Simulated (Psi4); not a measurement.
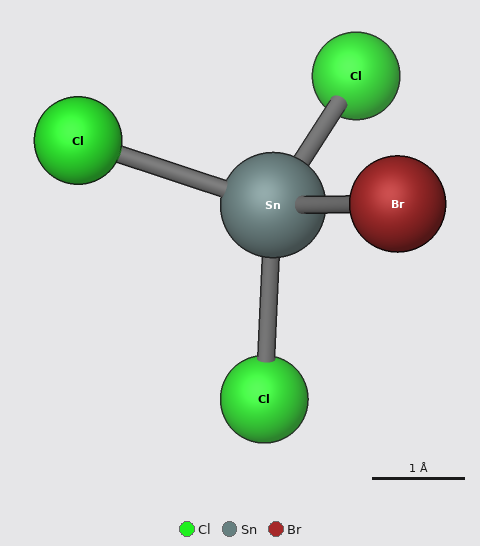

Figure 1. The input geometry (ball-and-stick view, seen at a tilt). Sticks mark near contacts. Bond lengths as drawn: Br–Sn 2.43 Å and Cl–Sn 2.29 Å.

## Run report: SnBrCl3, single-point calculation

The run: single-point calculation of SnBrCl3. Method and program: r2SCAN/def2-TZVPP, RKS, dispersion D4, core potentials def2 (Psi4 1.11).

The geometry was optimised with PBE0/def2-TZVP.

Input (job.py):
```python
import psi4

psi4.set_memory(3300000000)
psi4.set_num_threads(2)
psi4.set_output_file('psi4.out', False)

molecule = psi4.geometry("""
0 1
Cl    -1.069680    -0.238455     2.012414
Sn    -0.006660    -0.019418    -0.004032
Cl     2.061225    -0.995942     0.137832
Cl    -1.236726    -1.106224    -1.602015
Br     0.219341     2.335461    -0.580566
symmetry c1
""")

psi4.set_options({
    'scf_type': 'df',
    'dft_radial_points': 99,
    'dft_spherical_points': 590,
})

E, wfn = psi4.energy('r2scan-d4/def2-TZVPP', molecule=molecule, return_wfn=True)
print('E =', round(E, 9))
```

Run on 2 threads of Intel Xeon @ 2.50GHz (Skylake/Cascade Lake), 189 GiB of memory available, shared host.

Launch command:
```bash
python job.py
```

The program's output:
```
Psi4 1.11 release

   => Loading Basis Set <=

    Name: DEF2-TZVPP
    Role: ORBITAL
    Keyword: BASIS

    !!!  WARNING: ECP capability is in beta. Please check occupations closely.  !!!

   => R2SCAN-D4(BJ,EEQ)ATM: Empirical Dispersion <=

        a1 =       0.515592
        a2 =       5.773429
       alp =      16.000000
        s6 =       1.000000
        s8 =       0.601875
        s9 =       1.000000
        ga =       3.000000
        gc =       2.000000
        wf =       6.000000

         ---------------------------------------------------------
                                   SCF
                              RKS Reference
                        2 Threads,   3147 MiB Core
         ---------------------------------------------------------

  ==> Geometry <==

    Molecular point group: c1
    Full point group: C1

    Geometry (in Angstrom), charge = 0, multiplicity = 1:

       Center              X                  Y                   Z               Mass
    ------------   -----------------  -----------------  -----------------  -----------------
         CL          -1.095814580110    -0.568137826007     2.101736752012    34.968852682000
         SN          -0.032794580110    -0.349100826007     0.085290752012   119.902201630000
         CL           2.035090419890    -1.325624826007     0.227154752012    34.968852682000
         CL          -1.262860580110    -1.435906826007    -1.512692247988    34.968852682000
         BR           0.193206419890     2.005778173993    -0.491243247988    78.918337600000

  Running in c1 symmetry.

  Rotational constants: A =      0.03472  B =      0.02292  C =      0.02288 [cm^-1]
  Rotational constants: A =   1040.95125  B =    687.26732  C =    685.91841 [MHz]
  Nuclear repulsion =  793.489498760691504

  Charge       = 0
  Multiplicity = 1
  Electrons    = 108
  Nalpha       = 54
  Nbeta        = 54

  ==> Algorithm <==

  SCF Algorithm Type is DF.
  DIIS enabled.
  MOM disabled.
  Fractional occupation disabled.
  Guess Type is SAD.
  Energy threshold   = 1.00e-06
  Density threshold  = 1.00e-06
  Integral threshold = 1.00e-12

  ==> Primary Basis <==

  Basis Set: DEF2-TZVPP
    Blend: DEF2-TZVPP
    Number of shells: 74
    Number of basis functions: 224
    Number of Cartesian functions: 258
    Spherical Harmonics?: true
    Max angular momentum: 3

  Core potential: DEF2-TZVPP
    Number of shells: 4
    Number of ECP primitives: 18
    Number of ECP core electrons: 28
    Max angular momentum: 3

  ==> DFT Potential <==

   => LibXC <=

    Version 7.1.2

   => Composite Functional: R2SCAN-D4BJEEQATM <=

    r2SCAN Meta-GGA XC Functional  (0.1021/acs.jpclett.0c02405)

    Deriv               =              1
    GGA                 =           TRUE
    Meta                =           TRUE

    Exchange Hybrid     =          FALSE
    MP2 Hybrid          =          FALSE

   => Exchange Functionals <=

    1.0000   XC_MGGA_X_R2SCAN

   => Correlation Functionals <=

    1.0000   XC_MGGA_C_R2SCAN

   => LibXC Density Thresholds  <==

    XC_MGGA_C_R2SCAN:  1.00E-15
    XC_MGGA_X_R2SCAN:  1.00E-11

   => Molecular Quadrature <=

    Radial Scheme          =       TREUTLER
    Pruning Scheme         =           NONE
    Nuclear Scheme         =       TREUTLER

    Blocking Scheme        =         OCTREE
    BS radius alpha        =              1
    Pruning alpha          =              1
    Radial Points          =             99
    Spherical Points       =            590
    Total Points           =         275540
    Total Blocks           =           2192
    Max Points             =            256
    Max Functions          =            182
    Weights Tolerance      =       1.00E-15

   => Loading Basis Set <=

    Name: (DEF2-TZVPP AUX)
    Role: JKFIT
    Keyword: DF_BASIS_SCF

  ==> Integral Setup <==

  DFHelper Memory: AOs need 0.304 GiB; user supplied 0.304 GiB.
  SCF_SUBTYPE=INCORE selected. In-core MEM_DF algorithm will be used.
  Using in-core AOs.

  ==> MemDFJK: Density-Fitted J/K Matrices <==

    J tasked:                   Yes
    K tasked:                    No
    wK tasked:                   No
    Memory [MiB]:               311
    Algorithm:                 Core
    Schwarz Cutoff:           1E-12
    Mask sparsity (%):      12.0615
    Fitting Condition:        1E-10

   => Auxiliary Basis Set <=

  Basis Set: (DEF2-TZVPP AUX)
    Blend: DEF2-UNIVERSAL-JKFIT
    Number of shells: 220
    Number of basis functions: 868
    Number of Cartesian functions: 1145
    Spherical Harmonics?: true
    Max angular momentum: 5

  Cached 50.0% of DFT collocation blocks in 1.252 [GiB].

  Minimum eigenvalue in the overlap matrix is 3.8968635432E-03.
  Reciprocal condition number of the overlap matrix is 9.0480814180E-04.
    Using symmetric orthogonalization.

  ==> Pre-Iterations <==

  SCF Guess: Superposition of Atomic Densities via on-the-fly atomic UHF (no occupation information).

 WARNING: Atomic UHF is not converging! Try casting from a smaller basis or call Rob at CCMST.
   -------------------------
    Irrep   Nso     Nmo
   -------------------------
     A        224     224
   -------------------------
    Total     224     224
   -------------------------

  ==> Iterations <==

                           Total Energy        Delta E     RMS |[F,P]|

   @DF-RKS iter SAD: -4166.91529152714793   -4.16692e+03   0.00000e+00
   @DF-RKS iter   1: -4168.59681203952277   -1.68152e+00   7.98704e-03 DIIS/ADIIS
   @DF-RKS iter   2: -4168.19455487209507    4.02257e-01   8.90532e-03 DIIS/ADIIS
   @DF-RKS iter   3: -4169.20195941790735   -1.00740e+00   1.69983e-03 DIIS/ADIIS
   @DF-RKS iter   4: -4169.26367644233233   -6.17170e-02   4.63810e-04 DIIS/ADIIS
   @DF-RKS iter   5: -4169.26873011398948   -5.05367e-03   1.18309e-04 DIIS/ADIIS
   @DF-RKS iter   6: -4169.26908528497825   -3.55171e-04   2.74709e-05 DIIS
   @DF-RKS iter   7: -4169.26910887454142   -2.35896e-05   5.61743e-06 DIIS
   @DF-RKS iter   8: -4169.26910941646656   -5.41925e-07   1.15777e-06 DIIS
   @DF-RKS iter   9: -4169.26910944913379   -3.26672e-08   3.28504e-07 DIIS
  Energy and wave function converged.

  ==> Post-Iterations <==

   Electrons on quadrature grid:
      Ntotal   =  107.9999978453 ; deviation = -2.155e-06

    Orbital Energies [Eh]
    ---------------------

    Doubly Occupied:

       1A   -482.253095     2A   -101.211042     3A   -101.210951
       4A   -101.210929     5A    -62.328084     6A    -56.109141
       7A    -56.106485     8A    -56.106484     9A     -9.387943
      10A     -9.387870    11A     -9.387838    12A     -8.661331
      13A     -7.130233    14A     -7.130156    15A     -7.130122
      16A     -7.123805    17A     -7.123801    18A     -7.123731
      19A     -7.123728    20A     -7.123704    21A     -7.123697
      22A     -6.465843    23A     -6.456553    24A     -6.456549
      25A     -5.134895    26A     -3.474587    27A     -3.474257
      28A     -3.474230    29A     -2.563891    30A     -2.561396
      31A     -2.561394    32A     -2.554534    33A     -2.554533
      34A     -1.067310    35A     -1.067259    36A     -1.065863
      37A     -1.060383    38A     -1.060358    39A     -0.819072
      40A     -0.791675    41A     -0.791563    42A     -0.759443
      43A     -0.510103    44A     -0.395353    45A     -0.395200
      46A     -0.388432    47A     -0.332547    48A     -0.332446
      49A     -0.326748    50A     -0.325458    51A     -0.325355
      52A     -0.317783    53A     -0.306268    54A     -0.306246

    Virtual:

      55A     -0.146489    56A     -0.028399    57A     -0.027910
      58A     -0.026533    59A      0.084139    60A      0.091854
      61A      0.091884    62A      0.095837    63A      0.141108
      64A      0.141202    65A      0.163828    66A      0.176690
      67A      0.176724    68A      0.248417    69A      0.252372
      70A      0.252384    71A      0.259114    72A      0.259155
      73A      0.280626    74A      0.294726    75A      0.294833
      76A      0.300328    77A      0.310490    78A      0.318561
      79A      0.318589    80A      0.333148    81A      0.333367
      82A      0.366302    83A      0.375368    84A      0.375539
      85A      0.430145    86A      0.430231    87A      0.444901
      88A      0.460294    89A      0.461570    90A      0.461838
      91A      0.499440    92A      0.517096    93A      0.517230
      94A      0.539371    95A      0.539481    96A      0.539732
      97A      0.563629    98A      0.702630    99A      0.703344
     100A      0.725438   101A      0.755956   102A      0.756119
     103A      0.844889   104A      0.864506   105A      0.864665
     106A      0.904447   107A      0.914005   108A      0.914069
     109A      0.919456   110A      0.993093   111A      1.007429
     112A      1.008087   113A      1.036030   114A      1.090589
     115A      1.091043   116A      1.184260   117A      1.267424
     118A      1.268526   119A      1.353934   120A      1.353975
     121A      1.410991   122A      1.411042   123A      1.440012
     124A      1.505233   125A      1.505599   126A      1.526224
     127A      1.526315   128A      1.621007   129A      1.621076
     130A      1.624441   131A      1.688161   132A      1.688180
     133A      1.713021   134A      1.727767   135A      1.727920
     136A      1.759653   137A      1.760129   138A      1.773763
     139A      1.780005   140A      1.813460   141A      1.833609
     142A      1.834114   143A      1.875467   144A      1.899947
     145A      1.900422   146A      1.945748   147A      1.946342
     148A      2.004050   149A      2.044207   150A      2.047622
     151A      2.047707   152A      2.071862   153A      2.074231
     154A      2.074264   155A      2.076017   156A      2.076045
     157A      2.076104   158A      2.084159   159A      2.088818
     160A      2.089085   161A      2.120114   162A      2.129870
     163A      2.130632   164A      2.148487   165A      2.230228
     166A      2.232954   167A      2.233360   168A      2.257144
     169A      2.257415   170A      2.280413   171A      2.291303
     172A      2.291826   173A      2.318179   174A      2.334436
     175A      2.335632   176A      2.399409   177A      2.566721
     178A      2.567398   179A      2.578041   180A      2.623196
     181A      2.623923   182A      2.643534   183A      2.675418
     184A      2.859067   185A      2.861081   186A      3.769682
     187A      4.054365   188A      4.054450   189A      4.141505
     190A      4.141633   191A      4.221891   192A      7.429477
     193A      8.011300   194A      8.011408   195A      8.012342
     196A      8.032966   197A      8.033162   198A      8.051662
     199A      8.067409   200A      8.094457   201A      8.094770
     202A      8.123957   203A      8.155249   204A      8.162500
     205A      8.162740   206A      8.179703   207A      8.180500
     208A     10.714060   209A     10.714163   210A     10.748639
     211A     10.754011   212A     10.754113   213A     10.767165
     214A     10.924214   215A     10.949546   216A     10.949905
     217A     25.055177   218A     25.056803   219A     25.058742
     220A     36.606066   221A     36.896768   222A     36.932353
     223A     36.932849   224A    113.613104

    Final Occupation by Irrep:
              A
    DOCC [    54 ]
    NA   [    54 ]
    NB   [    54 ]

  @DF-RKS Final Energy: -4169.26910944913379

   => Energetics <=

    Nuclear Repulsion Energy =            793.4894987606915038
    One-Electron Energy =               -7448.2461419594774270
    Two-Electron Energy =                2679.7975346219063795
    DFT Exchange-Correlation Energy =    -194.3078320709609272
    Empirical Dispersion Energy =          -0.0021688012928319
    VV10 Nonlocal Energy =                  0.0000000000000000
    Total Energy =                      -4169.2691094491337935

Computation Completed

Properties will be evaluated at   0.000000,   0.000000,   0.000000 [a0]

Properties computed using the SCF density matrix

 Multipole Moments:

 ------------------------------------------------------------------------------------
     Multipole            Electronic (a.u.)      Nuclear  (a.u.)        Total (a.u.)
 ------------------------------------------------------------------------------------

 L = 1.  Multiply by 2.5417464519 to convert [e a0] to [Debye]
 Dipole X            :         -0.9998175            1.0200805            0.0202630
 Dipole Y            :        -10.9964295           11.1827128            0.1862834
 Dipole Z            :          2.6788778           -2.7244744           -0.0455966
 Magnitude           :                                                    0.1928500

 ------------------------------------------------------------------------------------

	total time  =         90 seconds =       1.50 minutes
```

Standard output:
```
E = -4169.269109449
```

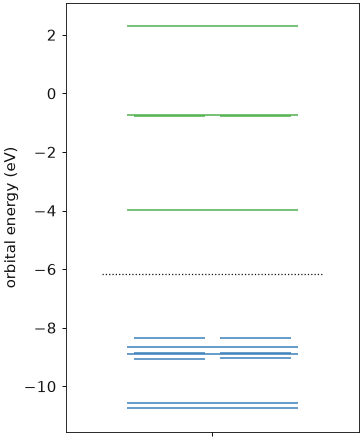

Figure 2. Orbital energies near the frontier; the dotted line parts filled from empty levels, and levels within 0.02 eV of each other stand side by side. Highest filled −8.33 eV, lowest empty −3.99 eV, 4.34 eV apart.

Results in brief:

- outcome: converged
- total energy: −4169.269109 hartree
- dispersion energy: −0.002169 hartree
- basis functions: 224
- HOMO: −8.33 eV
- LUMO: −3.99 eV
- dipole moment: 0.49 D
- wall time: 94 s (CPU time 3.3 min)
- peak memory: 1.9 GiB
